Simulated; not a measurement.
# 1T-SbSBr monolayer from above and from the side

1T-SbSBr monolayer; a = 3.933 Å in the plane. This is the relaxed structure, by PBE with D3(BJ) dispersion.

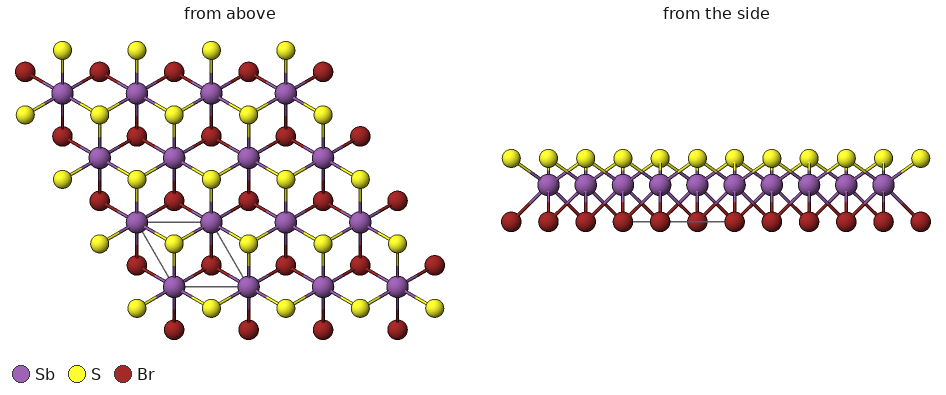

From bottom to top the planes hold Br, Sb, S, and the layer measures 3.35 Å from the lowest to the highest nuclei. Around each Sb lie three S and three Br, at the corners of a distorted octahedron, three at 2.67 Å and three at 2.99 Å. Seen from above, the upper and lower neighbours of Sb show at different places, turned by about 60°, which tells the octahedron from a prism.

Measured cost: 61 s on 2 threads of Arm Neoverse V2, shared host (cell relaxation, PBE-D3(BJ), SbSBr, 3 atoms, k-mesh 12×12×1, cutoff 420 eV).
